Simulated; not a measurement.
# CFGeO₂ (SMILES F[C]1[O][Ge][O]1) (doublet): what the fields show

The calculation's input:

```
crystal:
  periodic: [false, false, false]
  atoms:
    - {symbol: C, position_ang: [0.016743, 0.288535, -0.286593]}
    - {symbol: F, position_ang: [1.176165, 0.670060, -0.763699]}
    - {symbol: Ge, position_ang: [-2.132996, -0.418808, 0.597938]}
    - {symbol: O, position_ang: [-0.600036, 1.051712, 0.490013]}
    - {symbol: O, position_ang: [-0.439137, -0.827609, -0.621809]}
basis:
  gaussian: {orbitals: def2-TZVPD}
magnetization: {spin_polarized: true, initial_magnetization: 1}
hamiltonian: {xc: {name: PBE0}}
output: {forces: true, orbitals: {seedname: orbitals}}
```

Launched as:

```sh
dft run input.yaml --threads 1 --pin off --max-ram 2610MiB --events-out events.jsonl --progress --plain --runs-dir runs
```

Geometry: PBE0-D3(BJ)/pcseg-1.

Theory: isolated molecule in a Gaussian basis; Kohn-Sham density functional theory, functional PBE0.

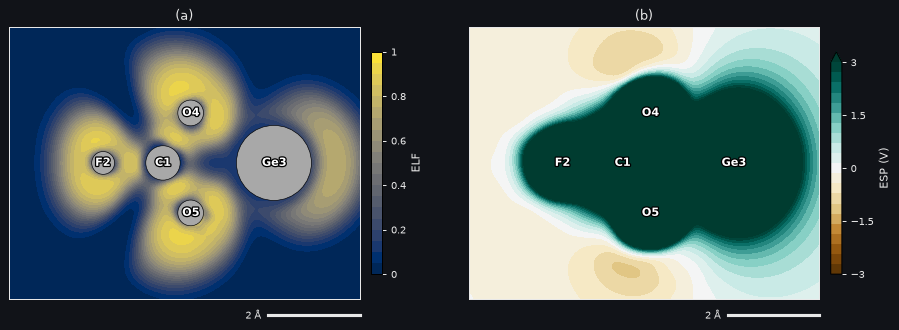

Figure 1. (a) ELF; (b) electrostatic potential on the molecular plane. Grey discs cover the atomic cores in the ELF map.

Describe what can be read from this map.

Answer.
- The plane passes through C, F, Ge and O nuclei.
- C–O (1.25 Å): the ELF peaks at about 0.85 between the atoms (a polar covalent bond).
- C–F (1.31 Å): the ELF peaks at about 0.85 between the atoms (a polar covalent bond).
- Ge–O (2.13 Å): the ELF peaks at about 0.85 in the valence shell of O, 0.6 Å from its nucleus, and is about 0.35 at the midpoint.
- The ELF also peaks beside O5, F2 and O4, away from the bonds: non-bonding electrons, paired or unpaired.
- In this plane, outside the dense part of the molecule, the potential is most negative (−1.1 V) near O4 and O5.

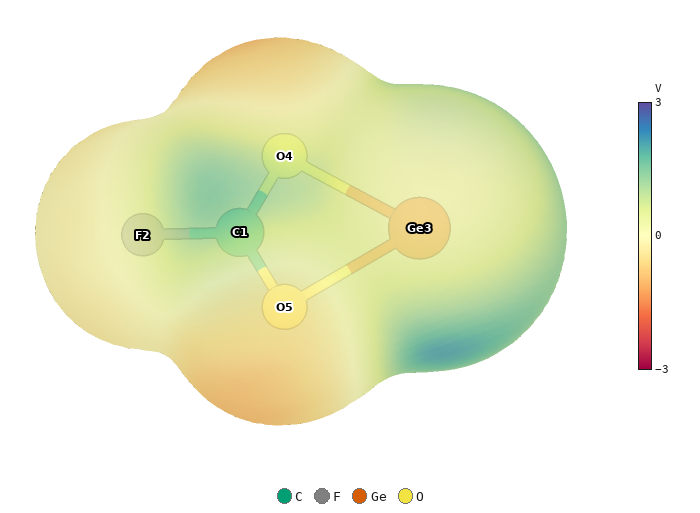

Figure 2. The electrostatic potential painted on the density surface at 0.002 e/bohr³, seen at a tilt; the colour scale runs from red (negative) to blue (positive).

Which sites attract a positive test charge, and which a negative one?

Answer. A positive charge is drawn to the negative regions and a negative charge to the positive ones. The most negative region (about −0.9 V, or −21 kcal/mol for a unit charge) lies over O4 and O5, the most positive (about +2.1 V, or +48 kcal/mol for a unit charge) over Ge3.

What dipole moment does the calculation give?

Answer. Its dipole moment is 1.53 D.

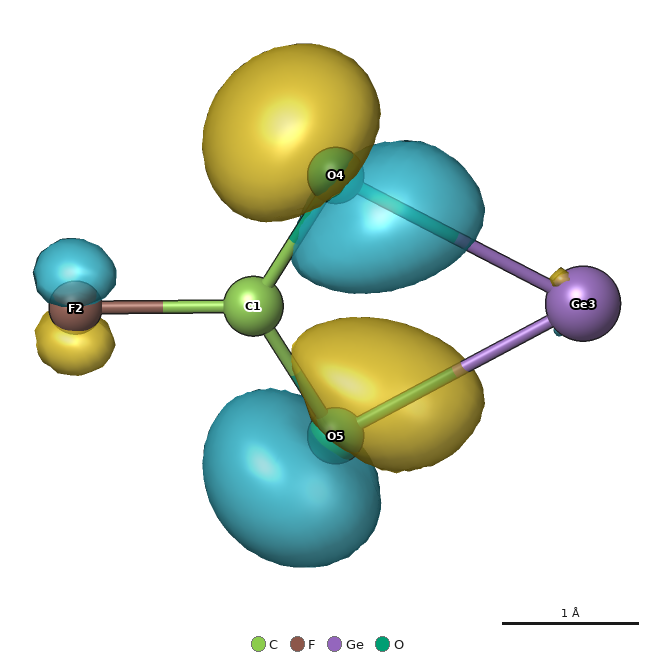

Figure 3. The HOMO−1 (β) at ±0.2 Å⁻³ᐟ² (yellow and cyan are the two phases), seen at a tilt.

What is the character of this orbital?

Answer. By Hirshfeld shares it lies mainly on O4 (about 40 %), O5 (about 40 %), Ge3 (about 10 %) and C1 (about 5 %); it is symmetric in the molecular plane (an in-plane orbital: σ, lone-pair or in-plane π type); largely a combination of lone pairs on O4 and O5. Its energy is −9.88 eV.

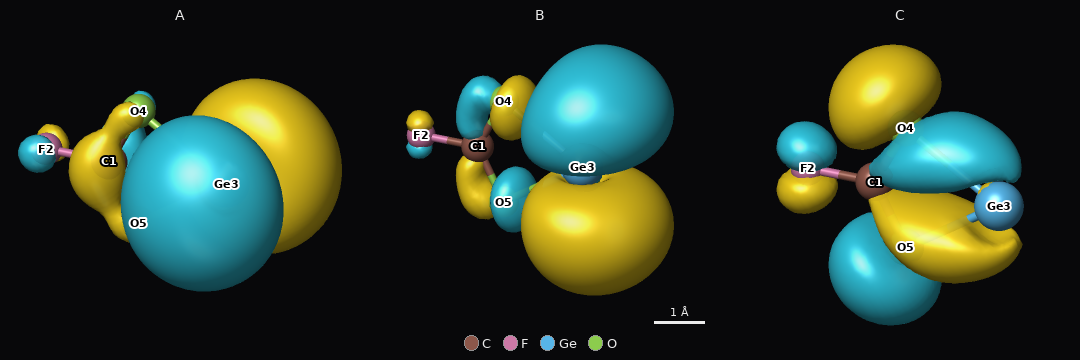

Figure 4. Three frontier orbitals at ±0.08 Å⁻³ᐟ² (yellow and cyan are the two phases), in no order.

Order the three orbitals by energy and name them. All are α orbitals.

Answer. C is the HOMO−1 (α) (−9.87 eV). It lies mainly on O4 (about 40 %), O5 (about 40 %), Ge3 (about 10 %) and C1 (about 5 %); it is symmetric in the molecular plane (an in-plane orbital: σ, lone-pair or in-plane π type); largely a combination of lone pairs on O4 and O5. A is the HOMO (α) (−5.47 eV). It lies mainly on Ge3 (about 90 %); it changes sign across the molecular plane (π type). B is the LUMO (α) (−2.14 eV). It lies mainly on Ge3 (about 85 %); it is symmetric in the molecular plane (an in-plane orbital: σ, lone-pair or in-plane π type).

What is the gap between the highest occupied and lowest empty α orbitals?

Answer. 3.33 eV between the orbital energies.

Time and hardware: the run behind this (5 atoms in its input) took 22 s on one thread of Intel Xeon Platinum 8488C (Sapphire Rapids). The host was shared with other jobs. The program was a development build.
